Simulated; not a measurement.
**SiGeO4: one candidate of a structure search**

Aim: relax a trial structure of SiGeO4 and see where it ends.

Method: DFT PBE, scalar-relativistic, plane waves, PAW.

### Step 1. The structure to begin with

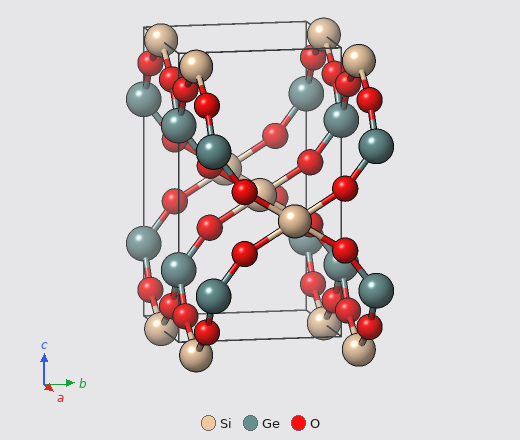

The starting structure, seen slightly off an axis (silicon light orange, germanium teal, oxygen red). 2×1×1 cells are drawn. Atoms on the faces are drawn again on the opposite ones.

As a file:

```xyz
12
Lattice="4.9651 0.0000 0.0000 0.0000 4.9651 0.0000 0.0000 0.0000 8.7300" Properties=species:S:1:pos:R:3 pbc="T T T"
Si    2.4825    0.0000    0.0000
Si    0.0000    2.4825    4.3650
Ge    0.0000    0.0000    2.1825
Ge    0.0000    0.0000    6.5475
O     0.9492    0.0000    0.9365
O     4.0158    0.0000    0.9365
O     0.9492    0.0000    7.7934
O     4.0158    0.0000    7.7934
O     0.0000    0.9492    3.4284
O     0.0000    4.0158    3.4284
O     0.0000    0.9492    5.3015
O     0.0000    4.0158    5.3015
```

A structure generator made this guess: 4-connected net, bridging atoms on its edges, bridges bent (P4_2/mmc, No. 131). The dimensions are guesses.

### Step 2. A first look at the guess

Input file input.yaml:

```yaml
crystal:
  lattice:
    - [4.96507857, 0.0, 0.0]
    - [0.0, 4.96507857, 0.0]
    - [0.0, 0.0, 8.72998911]
  atoms:
    - { symbol: Si, position: [0.5, 0.0, 0.0] }
    - { symbol: Si, position: [0.0, 0.5, 0.5] }
    - { symbol: Ge, position: [0.0, 0.0, 0.25] }
    - { symbol: Ge, position: [0.0, 0.0, 0.75] }
    - { symbol: O, position: [0.19118297, 0.0, 0.1072792] }
    - { symbol: O, position: [0.80881703, 0.0, 0.1072792] }
    - { symbol: O, position: [0.19118297, 0.0, 0.8927208] }
    - { symbol: O, position: [0.80881703, 0.0, 0.8927208] }
    - { symbol: O, position: [0.0, 0.19118297, 0.3927208] }
    - { symbol: O, position: [0.0, 0.80881703, 0.3927208] }
    - { symbol: O, position: [0.0, 0.19118297, 0.6072792] }
    - { symbol: O, position: [0.0, 0.80881703, 0.6072792] }
basis:
  ecutwfc: 420
kpoints:
  mp_grid: { grid: [4, 4, 2] }
hamiltonian:
  xc: pbe
scf:
  occupations: { method: gaussian, width: 0.1 }
  lower_state_search: "off"
output:
  forces: true
  stress: true
  eigenvalues: true
```

The run is started by

```sh
dft run input.yaml --threads 1 --pin off --max-ram 2560MiB --backend cpu --events-out ev --progress --plain --runs-dir out
```

Standard output (excerpt; [...] marks lines left out):

```text
[...]
SCF converged after 8 iterations
Free energy (F): -14379.091124 eV
[...]
E sigma→0 (E₀):  -14379.076129 eV
Entropy (-TS):   -0.029989 eV (-2.499 meV/atom)
Fermi energy:    3.682716 eV
[...]
--- Forces (eV/Å), atoms counted from 1 ---
  atom   1  Si     0.00000000     0.00000000     0.00000000
  atom   2  Si     0.00000000    -0.00000000     0.00000000
  atom   3  Ge     0.00000000     0.00000000     0.00000000
  atom   4  Ge     0.00000000     0.00000000     0.00000000
  atom   5  O     13.27622847     0.00000000    -1.42747449
  atom   6  O    -13.27622847    -0.00000000    -1.42747449
  atom   7  O     13.27622847     0.00000000     1.42747449
  atom   8  O    -13.27622847    -0.00000000     1.42747449
[...]
--- Stress (GPa, compression-positive) ---
       18.352713       0.000000       0.000000
        0.000000      18.352713       0.000000
        0.000000       0.000000      83.858876
  P = ⅓ Tr σ = 40.1881 GPa (401.881 kbar)
--- Band table (eV; the first three rows and the last of 12) ---
[...]
```

Wall time 6.9 s (1 thread of Arm Neoverse V2, shared host); peak memory 0.47 GiB.

Read-out: pressure 40.2 GPa, largest force 13.35 eV/Å, gap on this mesh none (metal). A cheap, loose relaxation comes first.

(Part 1 of 4 ends here.)
